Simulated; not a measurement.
Molecular dynamics of SnH₄Cl₂O (part 1 of 4)

- system: SnH₄Cl₂O
- method: RKS PBE-D4/def2-SVP

It belongs to a series of runs on one base structure; here: dynamics from the highest image of the converged band.

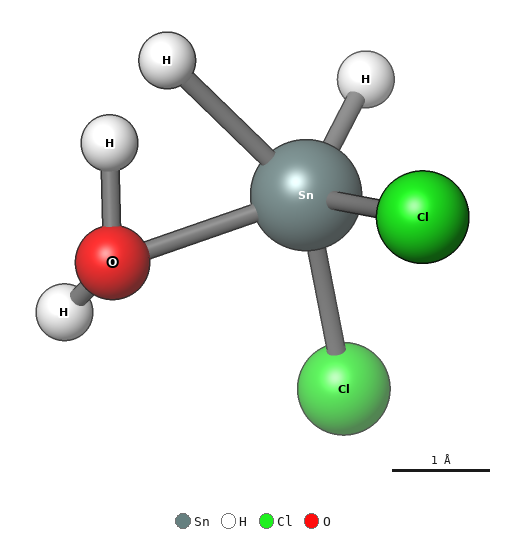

**Figure 1.** The structure as given in the input (ball-and-stick view, seen at a tilt). Sticks mark near contacts.

### The input
```yaml
crystal:
  periodic: [false, false, false]
  atoms:
    - { symbol: Sn, position_ang: [0.119335, -0.282569, -0.153507] }
    - { symbol: H, position_ang: [0.77768, 0.275857, 1.761479] }
    - { symbol: Cl, position_ang: [2.024277, 0.345511, -1.378003] }
    - { symbol: H, position_ang: [-1.10394, 0.930993, -0.04706] }
    - { symbol: Cl, position_ang: [-0.998176, -1.950832, -1.451818] }
    - { symbol: O, position_ang: [0.817464, -1.820048, 1.206056] }
    - { symbol: H, position_ang: [0.232384, -2.58527, 1.400052] }
    - { symbol: H, position_ang: [0.826974, -0.763443, 1.849302] }
basis:
  gaussian: { orbitals: def2-SVP }
hamiltonian:
  xc: pbe
  dispersion: d4
md:
  timestep: 0.5
  n_steps: 200
  ensemble: nve
  temperature: 300.0
  initial_velocities: maxwell_boltzmann
  seed: 7234
```

Machine: 2 threads of AMD EPYC (Zen 3), 192 GiB of memory available, shared host.

Run as:
```bash
dft run input.yaml --threads 2 --pin off --max-ram 3072MiB --backend cpu --events-out ev --progress --plain --runs-dir out
```

### What the program printed
```
Engine: dft, x86_64-unknown-linux-gnu
Functional definition: PBE
  parameter kappa = 0.804
  parameter beta = 0.06672455060314922
  exchange = pbe_x(kappa = kappa, mu = beta*pi^2/3)
  correlation = pbe_c(beta = beta)
1056 factors; their error is unknown
mean field evaluation 1: about -32961.6626 eV, gradient 5.4e1 eV
mean field evaluation 2: about -32893.5857 eV, gradient 1.7e2 eV
mean field evaluation 4: about -32966.6896 eV, gradient 1.5e1 eV
mean field evaluation 8: about -32967.2966 eV, gradient 2.8e-1 eV
mean field evaluation 16: about -32967.2600 eV, gradient 1.3e-4 eV
mean field -32967.25999957 eV, -1211.5244589728 hartree, gradient 4.5e-5 eV, S^2 0.000000; 0 other end points of the search recorded, 0 dependent functions left out
the calculation of the forces begins
reference -32967.26003786 eV, -1211.5244603799 hartree; 34, 34 occupied and 62, 62 virtual orbitals, 1056 factors
md step     0: t =     0.00 fs  T =   300.0 K  F+E_penalty+E_count = -32967.46891494 eV  E_kin = 0.232668 eV  conserved = -32967.23624694 eV  (27 SCF iters)
these checks for a lower state are left out or cut short: starts, cluster_reference, orbital_swaps, neighbouring_geometries, increment
1056 factors; their error is unknown
mean field -32967.25186498 eV, -1211.5241600321 hartree, gradient 6.8e-6 eV, S^2 0.000000; 0 other end points of the search recorded, 0 dependent functions left out
the calculation of the forces begins
reference -32967.25190317 eV, -1211.5241614357 hartree; 34, 34 occupied and 62, 62 virtual orbitals, 1056 factors
md step     1: t =     0.50 fs  T =   289.6 K  F+E_penalty+E_count = -32967.46074708 eV  E_kin = 0.224591 eV  conserved = -32967.23615621 eV  (31 SCF iters)
[... from here on the SCF iterations and repeated set-up lines of each step are left out, up to the last step ...]
md step     2: t =     1.00 fs  T =   262.5 K  F+E_penalty+E_count = -32967.43914524 eV  E_kin = 0.203588 eV  conserved = -32967.23555696 eV  (31 SCF iters)
md step     3: t =     1.50 fs  T =   231.0 K  F+E_penalty+E_count = -32967.41385220 eV  E_kin = 0.179138 eV  conserved = -32967.23471407 eV  (31 SCF iters)
md step     4: t =     2.00 fs  T =   211.1 K  F+E_penalty+E_count = -32967.39788158 eV  E_kin = 0.163688 eV  conserved = -32967.23419358 eV  (29 SCF iters)
md step     5: t =     2.50 fs  T =   212.4 K  F+E_penalty+E_count = -32967.39910601 eV  E_kin = 0.164708 eV  conserved = -32967.23439845 eV  (30 SCF iters)
md step     6: t =     3.00 fs  T =   231.2 K  F+E_penalty+E_count = -32967.41444871 eV  E_kin = 0.179294 eV  conserved = -32967.23515438 eV  (30 SCF iters)
md step     7: t =     3.50 fs  T =   253.4 K  F+E_penalty+E_count = -32967.43238481 eV  E_kin = 0.196490 eV  conserved = -32967.23589517 eV  (29 SCF iters)
md step     8: t =     4.00 fs  T =   264.4 K  F+E_penalty+E_count = -32967.44121344 eV  E_kin = 0.205020 eV  conserved = -32967.23619315 eV  (30 SCF iters)
md step     9: t =     4.50 fs  T =   257.4 K  F+E_penalty+E_count = -32967.43564789 eV  E_kin = 0.199643 eV  conserved = -32967.23600504 eV  (30 SCF iters)
md step    10: t =     5.00 fs  T =   235.1 K  F+E_penalty+E_count = -32967.41788636 eV  E_kin = 0.182352 eV  conserved = -32967.23553465 eV  (30 SCF iters)
md step    11: t =     5.50 fs  T =   206.0 K  F+E_penalty+E_count = -32967.39478451 eV  E_kin = 0.159767 eV  conserved = -32967.23501712 eV  (30 SCF iters)
md step    12: t =     6.00 fs  T =   180.1 K  F+E_penalty+E_count = -32967.37425838 eV  E_kin = 0.139646 eV  conserved = -32967.23461207 eV  (29 SCF iters)
md step    13: t =     6.50 fs  T =   165.4 K  F+E_penalty+E_count = -32967.36266448 eV  E_kin = 0.128266 eV  conserved = -32967.23439880 eV  (30 SCF iters)
md step    14: t =     7.00 fs  T =   166.3 K  F+E_penalty+E_count = -32967.36339983 eV  E_kin = 0.128994 eV  conserved = -32967.23440545 eV  (30 SCF iters)
md step    15: t =     7.50 fs  T =   182.8 K  F+E_penalty+E_count = -32967.37636831 eV  E_kin = 0.141738 eV  conserved = -32967.23463032 eV  (29 SCF iters)
md step    16: t =     8.00 fs  T =   210.1 K  F+E_penalty+E_count = -32967.39802192 eV  E_kin = 0.162984 eV  conserved = -32967.23503830 eV  (30 SCF iters)
md step    17: t =     8.50 fs  T =   240.4 K  F+E_penalty+E_count = -32967.42201470 eV  E_kin = 0.186476 eV  conserved = -32967.23553831 eV  (29 SCF iters)
md step    18: t =     9.00 fs  T =   264.1 K  F+E_penalty+E_count = -32967.44079799 eV  E_kin = 0.204844 eV  conserved = -32967.23595442 eV  (28 SCF iters)
md step    19: t =     9.50 fs  T =   273.9 K  F+E_penalty+E_count = -32967.44847722 eV  E_kin = 0.212433 eV  conserved = -32967.23604440 eV  (29 SCF iters)
md step    20: t =    10.00 fs  T =   269.3 K  F+E_penalty+E_count = -32967.44447245 eV  E_kin = 0.208840 eV  conserved = -32967.23563245 eV  (29 SCF iters)
md step    21: t =    10.50 fs  T =   259.2 K  F+E_penalty+E_count = -32967.43587896 eV  E_kin = 0.201044 eV  conserved = -32967.23483527 eV  (28 SCF iters)
md step    22: t =    11.00 fs  T =   259.4 K  F+E_penalty+E_count = -32967.43530992 eV  E_kin = 0.201160 eV  conserved = -32967.23415014 eV  (28 SCF iters)
md step    23: t =    11.50 fs  T =   282.7 K  F+E_penalty+E_count = -32967.45336005 eV  E_kin = 0.219242 eV  conserved = -32967.23411832 eV  (28 SCF iters)
md step    24: t =    12.00 fs  T =   330.0 K  F+E_penalty+E_count = -32967.49075429 eV  E_kin = 0.255965 eV  conserved = -32967.23478967 eV  (28 SCF iters)
md step    25: t =    12.50 fs  T =   389.4 K  F+E_penalty+E_count = -32967.53764723 eV  E_kin = 0.301994 eV  conserved = -32967.23565312 eV  (27 SCF iters, 3 dispersion substeps)
md step    26: t =    13.00 fs  T =   444.6 K  F+E_penalty+E_count = -32967.58098266 eV  E_kin = 0.344836 eV  conserved = -32967.23614631 eV  (27 SCF iters, 3 dispersion substeps)
md step    27: t =    13.50 fs  T =   485.9 K  F+E_penalty+E_count = -32967.61292577 eV  E_kin = 0.376846 eV  conserved = -32967.23607958 eV  (27 SCF iters, 3 dispersion substeps)
md step    28: t =    14.00 fs  T =   513.7 K  F+E_penalty+E_count = -32967.63402964 eV  E_kin = 0.398400 eV  conserved = -32967.23562981 eV  (26 SCF iters, 3 dispersion substeps)
md step    29: t =    14.50 fs  T =   536.1 K  F+E_penalty+E_count = -32967.65086842 eV  E_kin = 0.415768 eV  conserved = -32967.23510065 eV  (27 SCF iters, 3 dispersion substeps)
md step    30: t =    15.00 fs  T =   563.2 K  F+E_penalty+E_count = -32967.67150325 eV  E_kin = 0.436778 eV  conserved = -32967.23472533 eV  (27 SCF iters, 3 dispersion substeps)
md step    31: t =    15.50 fs  T =   602.4 K  F+E_penalty+E_count = -32967.70180769 eV  E_kin = 0.467210 eV  conserved = -32967.23459785 eV  (27 SCF iters, 3 dispersion substeps)
md step    32: t =    16.00 fs  T =   656.5 K  F+E_penalty+E_count = -32967.74385727 eV  E_kin = 0.509157 eV  conserved = -32967.23469980 eV  (27 SCF iters, 3 dispersion substeps)
md step    33: t =    16.50 fs  T =   723.5 K  F+E_penalty+E_count = -32967.79607407 eV  E_kin = 0.561105 eV  conserved = -32967.23496862 eV  (27 SCF iters, 3 dispersion substeps)
md step    34: t =    17.00 fs  T =   797.9 K  F+E_penalty+E_count = -32967.85415581 eV  E_kin = 0.618812 eV  conserved = -32967.23534412 eV  (27 SCF iters, 3 dispersion substeps)
md step    35: t =    17.50 fs  T =   872.0 K  F+E_penalty+E_count = -32967.91208501 eV  E_kin = 0.676324 eV  conserved = -32967.23576114 eV  (27 SCF iters, 3 dispersion substeps)
md step    36: t =    18.00 fs  T =   937.6 K  F+E_penalty+E_count = -32967.96327708 eV  E_kin = 0.727171 eV  conserved = -32967.23610572 eV  (27 SCF iters, 3 dispersion substeps)
md step    37: t =    18.50 fs  T =   988.0 K  F+E_penalty+E_count = -32968.00246773 eV  E_kin = 0.766273 eV  conserved = -32967.23619518 eV  (27 SCF iters, 3 dispersion substeps)
md step    38: t =    19.00 fs  T =  1022.1 K  F+E_penalty+E_count = -32968.02853760 eV  E_kin = 0.792670 eV  conserved = -32967.23586737 eV  (27 SCF iters, 3 dispersion substeps)
md step    39: t =    19.50 fs  T =  1046.5 K  F+E_penalty+E_count = -32968.04680189 eV  E_kin = 0.811614 eV  conserved = -32967.23518787 eV  (28 SCF iters, 3 dispersion substeps)
md step    40: t =    20.00 fs  T =  1074.2 K  F+E_penalty+E_count = -32968.06770262 eV  E_kin = 0.833128 eV  conserved = -32967.23457437 eV  (26 SCF iters, 3 dispersion substeps)
md step    41: t =    20.50 fs  T =  1116.5 K  F+E_penalty+E_count = -32968.10042616 eV  E_kin = 0.865885 eV  conserved = -32967.23454132 eV  (27 SCF iters, 3 dispersion substeps)
md step    42: t =    21.00 fs  T =  1173.7 K  F+E_penalty+E_count = -32968.14547512 eV  E_kin = 0.910296 eV  conserved = -32967.23517919 eV  (28 SCF iters, 3 dispersion substeps)
md step    43: t =    21.50 fs  T =  1234.6 K  F+E_penalty+E_count = -32968.19349996 eV  E_kin = 0.957494 eV  conserved = -32967.23600596 eV  (28 SCF iters, 3 dispersion substeps)
md step    44: t =    22.00 fs  T =  1284.0 K  F+E_penalty+E_count = -32968.23226875 eV  E_kin = 0.995831 eV  conserved = -32967.23643822 eV  (28 SCF iters, 3 dispersion substeps)
md step    45: t =    22.50 fs  T =  1313.7 K  F+E_penalty+E_count = -32968.25516490 eV  E_kin = 1.018863 eV  conserved = -32967.23630180 eV  (27 SCF iters, 3 dispersion substeps)
md step    46: t =    23.00 fs  T =  1325.6 K  F+E_penalty+E_count = -32968.26394033 eV  E_kin = 1.028085 eV  conserved = -32967.23585516 eV  (27 SCF iters, 3 dispersion substeps)
md step    47: t =    23.50 fs  T =  1327.7 K  F+E_penalty+E_count = -32968.26517546 eV  E_kin = 1.029734 eV  conserved = -32967.23544126 eV  (26 SCF iters, 3 dispersion substeps)
md step    48: t =    24.00 fs  T =  1328.1 K  F+E_penalty+E_count = -32968.26525171 eV  E_kin = 1.030045 eV  conserved = -32967.23520655 eV  (27 SCF iters, 3 dispersion substeps)
md step    49: t =    24.50 fs  T =  1331.8 K  F+E_penalty+E_count = -32968.26799609 eV  E_kin = 1.032895 eV  conserved = -32967.23510126 eV  (27 SCF iters, 3 dispersion substeps)
md step    50: t =    25.00 fs  T =  1341.2 K  F+E_penalty+E_count = -32968.27519374 eV  E_kin = 1.040148 eV  conserved = -32967.23504613 eV  (27 SCF iters, 3 dispersion substeps)
md step    51: t =    25.50 fs  T =  1357.2 K  F+E_penalty+E_count = -32968.28766558 eV  E_kin = 1.052622 eV  conserved = -32967.23504345 eV  (27 SCF iters, 3 dispersion substeps)
md step    52: t =    26.00 fs  T =  1379.8 K  F+E_penalty+E_count = -32968.30525778 eV  E_kin = 1.070100 eV  conserved = -32967.23515752 eV  (27 SCF iters, 3 dispersion substeps)
md step    53: t =    26.50 fs  T =  1406.1 K  F+E_penalty+E_count = -32968.32593847 eV  E_kin = 1.090504 eV  conserved = -32967.23543482 eV  (27 SCF iters, 3 dispersion substeps)
md step    54: t =    27.00 fs  T =  1430.4 K  F+E_penalty+E_count = -32968.34520188 eV  E_kin = 1.109368 eV  conserved = -32967.23583415 eV  (27 SCF iters, 3 dispersion substeps)
md step    55: t =    27.50 fs  T =  1445.0 K  F+E_penalty+E_count = -32968.35685146 eV  E_kin = 1.120649 eV  conserved = -32967.23620267 eV  (27 SCF iters, 3 dispersion substeps)
md step    56: t =    28.00 fs  T =  1443.0 K  F+E_penalty+E_count = -32968.35543811 eV  E_kin = 1.119121 eV  conserved = -32967.23631661 eV  (27 SCF iters, 3 dispersion substeps)
md step    57: t =    28.50 fs  T =  1422.9 K  F+E_penalty+E_count = -32968.33957697 eV  E_kin = 1.103563 eV  conserved = -32967.23601408 eV  (27 SCF iters, 3 dispersion substeps)
md step    58: t =    29.00 fs  T =  1391.0 K  F+E_penalty+E_count = -32968.31415795 eV  E_kin = 1.078782 eV  conserved = -32967.23537573 eV  (27 SCF iters, 3 dispersion substeps)
md step    59: t =    29.50 fs  T =  1359.3 K  F+E_penalty+E_count = -32968.28896663 eV  E_kin = 1.054204 eV  conserved = -32967.23476215 eV  (27 SCF iters, 3 dispersion substeps)
md step    60: t =    30.00 fs  T =  1339.4 K  F+E_penalty+E_count = -32968.27334108 eV  E_kin = 1.038783 eV  conserved = -32967.23455846 eV  (28 SCF iters, 3 dispersion substeps)
md step    61: t =    30.50 fs  T =  1335.4 K  F+E_penalty+E_count = -32968.27051577 eV  E_kin = 1.035666 eV  conserved = -32967.23484997 eV  (27 SCF iters, 3 dispersion substeps)
md step    62: t =    31.00 fs  T =  1342.0 K  F+E_penalty+E_count = -32968.27620127 eV  E_kin = 1.040798 eV  conserved = -32967.23540307 eV  (27 SCF iters, 3 dispersion substeps)
md step    63: t =    31.50 fs  T =  1348.6 K  F+E_penalty+E_count = -32968.28185458 eV  E_kin = 1.045954 eV  conserved = -32967.23590057 eV  (27 SCF iters, 3 dispersion substeps)
md step    64: t =    32.00 fs  T =  1345.3 K  F+E_penalty+E_count = -32968.27949258 eV  E_kin = 1.043374 eV  conserved = -32967.23611896 eV  (27 SCF iters, 3 dispersion substeps)
md step    65: t =    32.50 fs  T =  1327.2 K  F+E_penalty+E_count = -32968.26530705 eV  E_kin = 1.029322 eV  conserved = -32967.23598525 eV  (28 SCF iters, 3 dispersion substeps)
md step    66: t =    33.00 fs  T =  1296.4 K  F+E_penalty+E_count = -32968.24098991 eV  E_kin = 1.005417 eV  conserved = -32967.23557337 eV  (27 SCF iters, 3 dispersion substeps)
md step    67: t =    33.50 fs  T =  1260.6 K  F+E_penalty+E_count = -32968.21270493 eV  E_kin = 0.977650 eV  conserved = -32967.23505449 eV  (28 SCF iters, 3 dispersion substeps)
md step    68: t =    34.00 fs  T =  1229.9 K  F+E_penalty+E_count = -32968.18846110 eV  E_kin = 0.953848 eV  conserved = -32967.23461286 eV  (28 SCF iters, 3 dispersion substeps)
md step    69: t =    34.50 fs  T =  1213.0 K  F+E_penalty+E_count = -32968.17515322 eV  E_kin = 0.940765 eV  conserved = -32967.23438794 eV  (28 SCF iters, 3 dispersion substeps)
md step    70: t =    35.00 fs  T =  1214.4 K  F+E_penalty+E_count = -32968.17628367 eV  E_kin = 0.941832 eV  conserved = -32967.23445212 eV  (28 SCF iters, 3 dispersion substeps)
md step    71: t =    35.50 fs  T =  1232.6 K  F+E_penalty+E_count = -32968.19079354 eV  E_kin = 0.955985 eV  conserved = -32967.23480867 eV  (27 SCF iters, 3 dispersion substeps)
md step    72: t =    36.00 fs  T =  1260.6 K  F+E_penalty+E_count = -32968.21305306 eV  E_kin = 0.977674 eV  conserved = -32967.23537907 eV  (27 SCF iters, 3 dispersion substeps)
md step    73: t =    36.50 fs  T =  1287.1 K  F+E_penalty+E_count = -32968.23418685 eV  E_kin = 0.998208 eV  conserved = -32967.23597862 eV  (26 SCF iters, 3 dispersion substeps)
md step    74: t =    37.00 fs  T =  1300.7 K  F+E_penalty+E_count = -32968.24506548 eV  E_kin = 1.008739 eV  conserved = -32967.23632629 eV  (27 SCF iters, 3 dispersion substeps)
md step    75: t =    37.50 fs  T =  1295.2 K  F+E_penalty+E_count = -32968.24066975 eV  E_kin = 1.004514 eV  conserved = -32967.23615532 eV  (28 SCF iters, 3 dispersion substeps)
md step    76: t =    38.00 fs  T =  1274.6 K  F+E_penalty+E_count = -32968.22396331 eV  E_kin = 0.988525 eV  conserved = -32967.23543811 eV  (28 SCF iters, 3 dispersion substeps)
md step    77: t =    38.50 fs  T =  1252.5 K  F+E_penalty+E_count = -32968.20594187 eV  E_kin = 0.971378 eV  conserved = -32967.23456359 eV  (27 SCF iters, 3 dispersion substeps)
md step    78: t =    39.00 fs  T =  1244.8 K  F+E_penalty+E_count = -32968.19961326 eV  E_kin = 0.965450 eV  conserved = -32967.23416298 eV  (27 SCF iters, 3 dispersion substeps)
md step    79: t =    39.50 fs  T =  1258.7 K  F+E_penalty+E_count = -32968.21077875 eV  E_kin = 0.976202 eV  conserved = -32967.23457672 eV  (28 SCF iters, 3 dispersion substeps)
md step    80: t =    40.00 fs  T =  1286.5 K  F+E_penalty+E_count = -32968.23323984 eV  E_kin = 0.997734 eV  conserved = -32967.23550598 eV  (28 SCF iters, 3 dispersion substeps)
md step    81: t =    40.50 fs  T =  1311.1 K  F+E_penalty+E_count = -32968.25317001 eV  E_kin = 1.016869 eV  conserved = -32967.23630067 eV  (28 SCF iters, 3 dispersion substeps)
md step    82: t =    41.00 fs  T =  1317.9 K  F+E_penalty+E_count = -32968.25861359 eV  E_kin = 1.022092 eV  conserved = -32967.23652197 eV  (26 SCF iters, 3 dispersion substeps)
md step    83: t =    41.50 fs  T =  1302.2 K  F+E_penalty+E_count = -32968.24613345 eV  E_kin = 1.009960 eV  conserved = -32967.23617369 eV  (28 SCF iters, 3 dispersion substeps)
md step    84: t =    42.00 fs  T =  1270.7 K  F+E_penalty+E_count = -32968.22102781 eV  E_kin = 0.985491 eV  conserved = -32967.23553642 eV  (26 SCF iters, 3 dispersion substeps)
md step    85: t =    42.50 fs  T =  1235.6 K  F+E_penalty+E_count = -32968.19322492 eV  E_kin = 0.958305 eV  conserved = -32967.23492042 eV  (26 SCF iters, 3 dispersion substeps)
md step    86: t =    43.00 fs  T =  1209.4 K  F+E_penalty+E_count = -32968.17248983 eV  E_kin = 0.937955 eV  conserved = -32967.23453447 eV  (28 SCF iters, 3 dispersion substeps)
md step    87: t =    43.50 fs  T =  1199.9 K  F+E_penalty+E_count = -32968.16505467 eV  E_kin = 0.930588 eV  conserved = -32967.23446689 eV  (28 SCF iters, 3 dispersion substeps)
md step    88: t =    44.00 fs  T =  1208.7 K  F+E_penalty+E_count = -32968.17211257 eV  E_kin = 0.937409 eV  conserved = -32967.23470381 eV  (28 SCF iters, 3 dispersion substeps)
md step    89: t =    44.50 fs  T =  1231.2 K  F+E_penalty+E_count = -32968.18998355 eV  E_kin = 0.954835 eV  conserved = -32967.23514884 eV  (28 SCF iters, 3 dispersion substeps)
md step    90: t =    45.00 fs  T =  1258.5 K  F+E_penalty+E_count = -32968.21167013 eV  E_kin = 0.976021 eV  conserved = -32967.23564897 eV  (28 SCF iters, 3 dispersion substeps)
md step    91: t =    45.50 fs  T =  1280.7 K  F+E_penalty+E_count = -32968.22933415 eV  E_kin = 0.993294 eV  conserved = -32967.23603971 eV  (28 SCF iters, 3 dispersion substeps)
md step    92: t =    46.00 fs  T =  1290.3 K  F+E_penalty+E_count = -32968.23692717 eV  E_kin = 1.000733 eV  conserved = -32967.23619378 eV  (27 SCF iters, 3 dispersion substeps)
md step    93: t =    46.50 fs  T =  1284.5 K  F+E_penalty+E_count = -32968.23222874 eV  E_kin = 0.996198 eV  conserved = -32967.23603033 eV  (28 SCF iters, 3 dispersion substeps)
md step    94: t =    47.00 fs  T =  1266.8 K  F+E_penalty+E_count = -32968.21803901 eV  E_kin = 0.982503 eV  conserved = -32967.23553580 eV  (28 SCF iters, 3 dispersion substeps)
md step    95: t =    47.50 fs  T =  1247.1 K  F+E_penalty+E_count = -32968.20210970 eV  E_kin = 0.967230 eV  conserved = -32967.23487953 eV  (28 SCF iters, 3 dispersion substeps)
md step    96: t =    48.00 fs  T =  1237.5 K  F+E_penalty+E_count = -32968.19426019 eV  E_kin = 0.959781 eV  conserved = -32967.23447875 eV  (27 SCF iters, 3 dispersion substeps)
md step    97: t =    48.50 fs  T =  1245.0 K  F+E_penalty+E_count = -32968.20022596 eV  E_kin = 0.965539 eV  conserved = -32967.23468690 eV  (27 SCF iters, 3 dispersion substeps)
md step    98: t =    49.00 fs  T =  1265.4 K  F+E_penalty+E_count = -32968.21675613 eV  E_kin = 0.981393 eV  conserved = -32967.23536308 eV  (27 SCF iters, 3 dispersion substeps)
md step    99: t =    49.50 fs  T =  1286.5 K  F+E_penalty+E_count = -32968.23370471 eV  E_kin = 0.997728 eV  conserved = -32967.23597684 eV  (27 SCF iters, 3 dispersion substeps)
md step   100: t =    50.00 fs  T =  1296.5 K  F+E_penalty+E_count = -32968.24163182 eV  E_kin = 1.005492 eV  conserved = -32967.23614018 eV  (28 SCF iters, 3 dispersion substeps)
md step   101: t =    50.50 fs  T =  1291.6 K  F+E_penalty+E_count = -32968.23762042 eV  E_kin = 1.001749 eV  conserved = -32967.23587132 eV  (27 SCF iters, 3 dispersion substeps)
```

Timing: the PBE-D4/def2-SVP dynamics run behind this (8 atoms in its input) took 4.1 min (wall time) on 2 threads of AMD EPYC 7R43 (Zen 3). The machine was shared with other jobs. The program was a development build.
